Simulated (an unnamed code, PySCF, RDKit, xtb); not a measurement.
**Si2N2HF: a search for the lowest isomer**

Given the formula Si2N2HF and nothing else, which arrangement of the atoms is the most stable in the gas at 298.15 K, and what are its properties?

The funnel: GFN2-xTB relaxations, single points with a density functional, relaxations at B3LYP-D3(BJ)/6-311G**, harmonic vibrations, and a last energy at a higher level. All values are calculated.

7 further runs of the same task are left out: 7 set aside as unsound or not needed.

## 1. Possible bonding patterns

A program enumerates the bonding patterns with one Lewis structure each (two rings at most, one unusual centre or charged pair), with their diastereomers. O–O, O–halogen and N–halogen bonds and N–N–N chains are not drawn. That gives 64 candidates, of which 4 could not be built in three dimensions.

c045 F/[SiH]=N\N=[Si]; c047 F[si]1n2[nH][si]1-2; c048 F[SiH]=[Si]1N=N1; c053 N#[Si-](F)[N+]#[SiH]; c067 F[Si]N1N=[SiH]1 (triplet); c079 F[Si@H]1[N@]2[Si][N@@]21 (triplet); c080 N#[SiH-][N+]#[Si]F; c093 N#[Si]/N=[SiH]\F; c099 N#[Si][Si](=N)F; c110 N=N[Si]#[Si]F; c139 F/[SiH]=N/N=[Si]; c146 F[Si]1([SiH])N=N1 (triplet); c163 F[Si@@]12N[N@]1[Si]2; c181 N#[N+][SiH-]#[Si]F; c185 N#[Si]N[Si]F (triplet); c210 F/[SiH]=N\N=[Si] (triplet); c216 N=[Si](F)N=[Si] (triplet); c227 F[Si]1=[Si]2[N-][N@H+]12; c260 [NH-][N+]1=[Si]=[Si]1F; c274 F[Si]1=[Si]=[NH+][N-]1; c280 F[Si][SiH]1N=N1; c288 F[Si@@H]1[N@]2[Si][N@@]21; c317 [N-]=[N+]=[Si]=[SiH]F; c337 N#[Si-]1[NH+]=[Si]1F; c358 F/[SiH]=[N+]1N=[Si-]\1; c361 N#[Si-](F)[Si+]=N; c388 N=N[Si](F)=[Si]; c402 F[Si]1=NN=[SiH]1; c429 F/[SiH]=[N+]1N=[Si-]/1; c433 N=[Si]=N[Si]F (triplet); c452 F/[SiH]=N/N=[Si] (triplet); c462 F[Si]N1N=[SiH]1; c493 N#[Si]N[Si]F; c509 F[Si@H]1[N@]2[Si][N@@]21; c540 N=[si]1n[si]1F; c541 F[SiH]1N=[Si]=N1; c566 F[si]1n2[siH-][n+]1-2; c572 F[Si]1=NN1[SiH]; c593 F[Si@]12[N-][N+]1=[SiH]2; c597 F[Si@@H]1[N@]2[Si][N@@]21 (triplet); and 20 more.

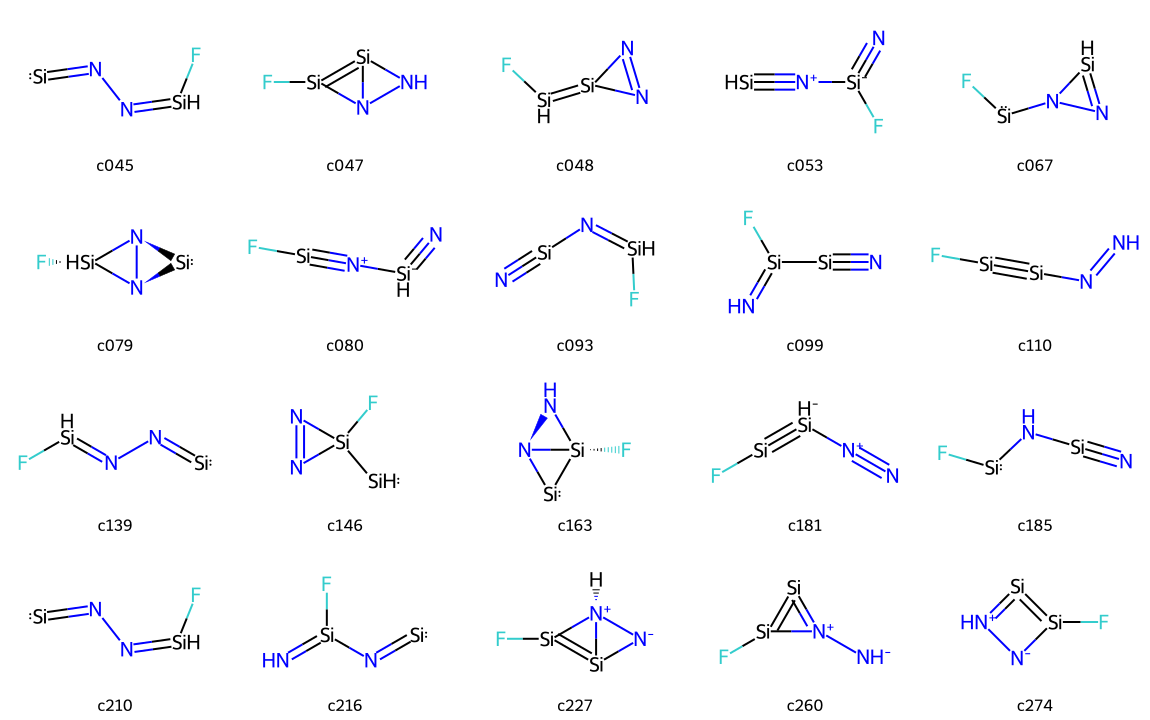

Structural formulas of the candidates (the first 20).

Candidates are built by distance geometry, with a force field where one applies, in up to four conformers (letters a to d). 5 starts with atoms placed at random are added, to find patterns that the rules miss.

## 2. Cheap relaxation of all starts

All 88 starts are relaxed the same way. One of them, c511 (atoms placed at random), in full:

Input file start.xyz:

```xyz
6
c511
F     -0.152080    -0.161940     0.785680
N      0.219840    -1.200050    -1.793010
N      1.541270    -0.111040    -1.046840
Si     0.022550    -1.589090     0.628060
Si     0.581350     1.159010    -0.703230
H      0.593260    -0.254630    -1.447900
```

Command:

```
$ xtb start.xyz --gfn 2 --opt
```

The program printed, cut to the lines that bear on the results:

```text
* xtb version 6.7.1
[...]
          :  # basis functions                  33          :
[...]
          :  # electrons                        26          :
[...]
          :  Hamiltonian                  GFN2-xTB          :
[...]
          :  net charge                          0          :
          :  unpaired electrons                  0          :
[...]
   *** convergence criteria satisfied after 20 iterations ***
[...]
   *** GEOMETRY OPTIMIZATION CONVERGED AFTER 34 ITERATIONS ***
[...]
   *** convergence criteria satisfied after 3 iterations ***
[...]
         ::                     SUMMARY                     ::
         :::::::::::::::::::::::::::::::::::::::::::::::::::::
         :: total energy             -14.526069061276 Eh    ::
         :: gradient norm              0.000831760553 Eh/a0 ::
         :: HOMO-LUMO gap              2.493626735761 eV    ::
         ::.................................................::
         :: SCC energy               -14.616169915836 Eh    ::
         :: -> isotropic ES            0.035041594036 Eh    ::
         :: -> anisotropic ES          0.000664328293 Eh    ::
         :: -> anisotropic XC         -0.004851210788 Eh    ::
         :: -> dispersion             -0.005095822563 Eh    ::
         :: repulsion energy           0.090100854560 Eh    ::
         :: add. restraining           0.000000000000 Eh    ::
         :: total charge               0.000000000000 e     ::
         :::::::::::::::::::::::::::::::::::::::::::::::::::::
[...]
        13        2.0000           -0.3066981              -8.3457 (HOMO)
        14                         -0.2150590              -5.8521 (LUMO)
[...]
          | TOTAL ENERGY              -14.526069061276 Eh   |
          | GRADIENT NORM               0.000831760553 Eh/α |
          | HOMO-LUMO GAP               2.493626735761 eV   |
           -------------------------------------------------
[...]
```

## 3. Distinct minima at GFN2-xTB

88 of the 88 relaxations converged; 35 ended on a minimum already found. 53 distinct structures remain, the lowest 22 here:

| label | start | SMILES after | spin | energy (kcal/mol) | note |
| --- | --- | --- | --- | --- | --- |
| c974a | drawn | N=[Si](F)N=[Si] | singlet | 0.0 |  |
| c651a | drawn and random | N=[Si](F)N=[Si] | singlet | 1.7 | bonds changed |
| c093a | drawn | N#[Si]/N=[SiH]\F | singlet | 6.7 |  |
| c540a | drawn | N=[Si]=N[Si]F | singlet | 8.9 | bonds changed |
| c099a | drawn | N#[Si][Si](=N)F | singlet | 25.9 |  |
| c493b | drawn | N#[Si]N[Si]F | singlet | 26.3 |  |
| c337a | drawn | N#[Si]N[Si]F | singlet | 26.7 | bonds changed |
| c429a | drawn | [F][SiH][N][N][Si] ‡ | singlet | 26.8 | bonds changed |
| c689a | drawn | [F][Si]1[N][SiH][N]1 ‡ | singlet | 27.0 |  |
| c401 | random | N#[Si][Si](=N)F | singlet | 27.8 |  |
| c509a | drawn | F[Si@H]1[N@]2[Si][N@@]21 | singlet | 38.5 |  |
| c288a | drawn | F[Si@@H]1[N@]2[Si][N@@]21 | singlet | 39.4 |  |
| c163a | drawn and random | [F][Si][NH][N][Si] ‡ | singlet | 43.6 | bonds changed |
| c801a | drawn | [F][Si]1[NH][N][Si]1 ‡ | singlet | 44.4 |  |
| c361a | drawn | [N][Si]([F])[Si][NH] ‡ | singlet | 45.2 |  |
| c645 | random | [N][Si]([F])[NH][Si] ‡ | singlet | 45.5 |  |
| c047a | drawn | [F][Si][N]1[NH][Si]1 ‡ | singlet | 50.9 | bonds changed |
| c541b | drawn | [F][SiH]1[N][Si][N]1 ‡ | singlet | 52.4 |  |
| c274b | drawn | [F][Si]1[N][NH][Si]1 ‡ | singlet | 53.6 |  |
| c053a | drawn | [N][Si]([F])[N][SiH] ‡ | singlet | 58.6 |  |
| c402a | drawn | [F][Si][N][N][SiH] ‡ | singlet | 60.5 | bonds changed |
| c317a | drawn | [N-]=[N+]=[Si]=[SiH]F | singlet | 61.3 |  |

‡ marks the bonded skeleton alone, with all bonds drawn single: no Lewis structure was assigned that passes a check against the bond lengths.

GFN2-xTB has no spin polarisation, so it can't rank spin states and is rough for open shells.

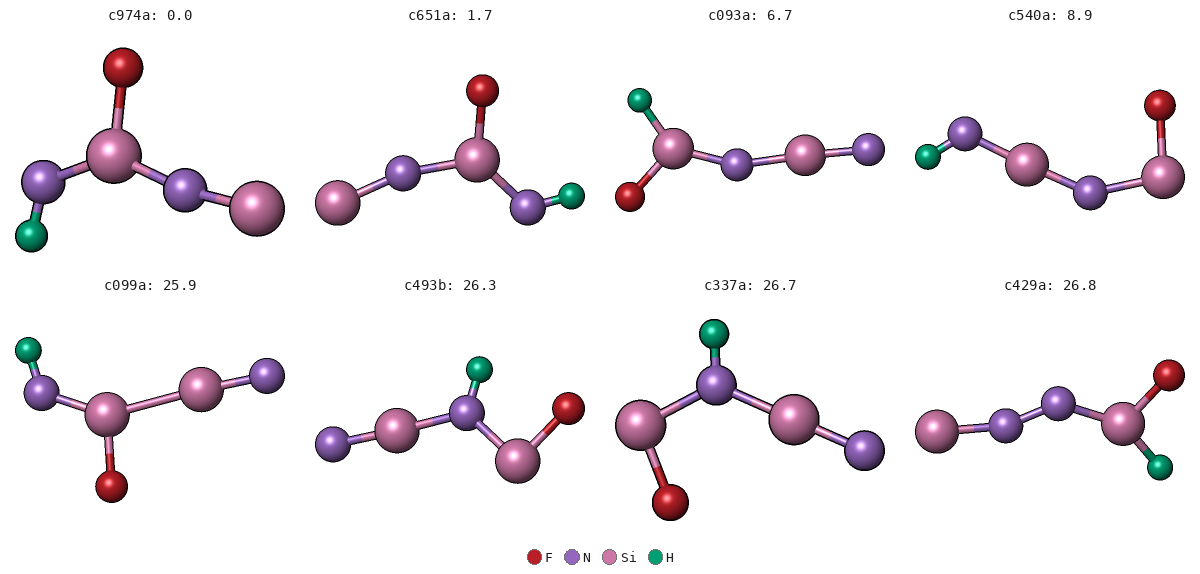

The 8 lowest minima that did not fall apart, with their GFN2-xTB energies in kcal/mol.

## 4. Screening with a density functional

A choice of the minima (the low ones first, few conformers of a pattern, up to a cap) and the lowest that fell apart get a single point at r2SCAN-D4/def2-SVP on the tight-binding geometry, and one at HF/STO-3G for comparison. The lowest singlets are also tried as triplets at the same geometry (label ending in t). The first, c974a:

Input file input.yaml:

```yaml
crystal:
  periodic: [false, false, false]
  atoms:
    - {symbol: F, position_ang: [-0.058193, -0.275233, -0.430947]}
    - {symbol: "N", position_ang: [-1.837325, 1.522080, 0.505062]}
    - {symbol: "N", position_ang: [-1.878582, -1.557860, 0.947644]}
    - {symbol: Si, position_ang: [-1.398255, -0.026759, 0.423205]}
    - {symbol: Si, position_ang: [-2.116538, -3.107957, 1.312932]}
    - {symbol: H, position_ang: [-2.661054, 1.808706, 1.010661]}
basis:
  gaussian: {orbitals: def2-SVP}
hamiltonian: {xc: r2scan, dispersion: d4}
scf: {lower_state_search: "off"}
output: {orbitals: {seedname: orbitals}}
```

Command:

```
$ dft run input.yaml --threads 2 --pin off --max-ram 4350MiB --events-out events.jsonl --progress --plain --runs-dir runs
```

The program printed, cut to the lines that bear on the results:

```text
Warning: RAYON_NUM_THREADS=2 ignored (pool sized by the plan → 2); use --threads N
Functional definition: r2SCAN
  name "r2SCAN"
[...]
942 factors; their error is unknown
[...]
mean field -21455.51311568 eV, -788.4755639321 hartree, gradient 2.1e-6 eV, S^2 0.000000; 0 other end points of the search recorded, 0 dependent functions left out
reference -21455.51312475 eV, -788.4755642656 hartree; 26, 26 occupied and 57, 57 virtual orbitals, 942 factors
Total energy: -21455.55535178 eV, -788.4771160800 hartree
Checks for a lower state left out: stability, starts, cluster_reference, orbital_swaps, neighbouring_geometries, increment
```

Run time: 1.6 s. Hardware: 2 threads of Arm Neoverse V2, shared host.

Relative energies in kcal/mol, each column from its lowest structure that stays in one piece:

| label | SMILES | spin | GFN2-xTB | HF/STO-3G | r2SCAN-D4/def2-SVP |
| --- | --- | --- | --- | --- | --- |
| c651a | N=[Si](F)N=[Si] | singlet | 1.7 | 0.4 | 0.0 |
| c974a | N=[Si](F)N=[Si] | singlet | 0.0 | 0.0 | 1.0 |
| c540a | N=[Si]=N[Si]F | singlet | 8.9 | 42.6 | 28.6 |
| c689a | [F][Si]1[N][SiH][N]1 ‡ | singlet | 27.0 | 53.5 | 40.0 |
| c429a | [F][SiH][N][N][Si] ‡ | singlet | 26.8 | 37.9 | 50.7 |
| c337a | N#[Si]N[Si]F | singlet | 26.7 | 36.1 | 54.6 |
| c493b | N#[Si]N[Si]F | singlet | 26.3 | 37.6 | 56.2 |
| c093a | N#[Si]/N=[SiH]\F | singlet | 6.7 | 93.9 | 67.3 |
| c651at | N=[Si](F)N=[Si] | triplet | – | – | 77.0 |
| c619 | [FH].[Si][N][N][Si] ‡ | singlet | 85.6 | 57.5 | 79.0 |
| c401 | N#[Si][Si](=N)F | singlet | 27.8 | 93.2 | 83.1 |
| c099a | N#[Si][Si](=N)F | singlet | 25.9 | 92.4 | 85.3 |
| c540at | N=[Si]=N[Si]F | triplet | – | – | 91.8 |

‡ marks the bonded skeleton alone, with all bonds drawn single: no Lewis structure was assigned that passes a check against the bond lengths.

## 5. Patterns that tight binding lost

Some ordinary bonding patterns rearranged or fell apart under GFN2-xTB. Their starts are relaxed at r2SCAN-D4/def2-SVP instead (label ending in r). The first, c541ar:

Input file input.yaml:

```yaml
basis:
  gaussian: {orbitals: def2-SVP}
crystal:
  periodic: [false, false, false]
  atoms:
    - {symbol: F, position_ang: [-1.508622, -2.069044, 1.586992]}
    - {symbol: N, position_ang: [0.571573, -0.862853, 0.225847]}
    - {symbol: "N", position_ang: [-1.630013, 0.279767, 0.170787]}
    - {symbol: Si, position_ang: [-1.070829, -1.347589, 0.157413]}
    - {symbol: Si, position_ang: [0.053142, 0.734278, -0.268817]}
    - {symbol: H, position_ang: [-1.429516, -2.158352, -1.019000]}
total_charge: 0
hamiltonian: {xc: r2scan, dispersion: d4}
relax: {f_tol: 0.01}
output: {orbitals: {seedname: orbitals}}
scf: {lower_state_search: "off"}
```

Command:

```
$ dft run input.yaml --threads 2 --pin off --max-ram 4350MiB --events-out events.jsonl --progress --plain --runs-dir runs
```

The program printed, cut to the lines that bear on the results:

```text
Warning: RAYON_NUM_THREADS=2 ignored (pool sized by the plan → 2); use --threads N
[...]
[... 2 set-up lines as earlier in the session ...]
[...]
942 factors; their error is unknown
[...]
mean field -21452.44443492 eV, -788.3627919942 hartree, gradient 1.2e-6 eV, S^2 0.000000; 0 other end points of the search recorded, 0 dependent functions left out
[...]
reference -21452.44444323 eV, -788.3627922996 hartree; 26, 26 occupied and 57, 57 virtual orbitals, 942 factors
[...]
Atom 2 at    -1.295711     0.276008     0.288482 Å, force    -0.000522    -0.001136     0.000551 eV/Å
Atom 3 at    -1.123179    -1.446521     0.236323 Å, force     0.000083     0.001701     0.001682 eV/Å
Atom 4 at     0.127151     0.882185    -0.557898 Å, force     0.000301    -0.000639     0.000127 eV/Å
Atom 5 at    -1.477373    -2.219727    -0.965472 Å, force    -0.000023    -0.000786    -0.000939 eV/Å
Dipole moment:    -0.016515    -0.067121    -0.444316 e Å
Checks for a lower state left out: stability, starts, cluster_reference, orbital_swaps, neighbouring_geometries, increment
```

It took 18 s on 2 threads of Arm Neoverse V2, shared host.

Energies at r2SCAN-D4/def2-SVP after that relaxation, from the lowest structure of the screen (which was not relaxed at this level):

| label | SMILES | spin | energy (kcal/mol) |
| --- | --- | --- | --- |
| c541ar | F[SiH]1N=[Si]=N1 | singlet | 34.1 |
| c777ar | [F][SiH][N]1[N][Si]1 ‡ | singlet | 62.0 |

‡ marks the bonded skeleton alone, with all bonds drawn single: no Lewis structure was assigned that passes a check against the bond lengths.

(Continued in part 2 of 3.)
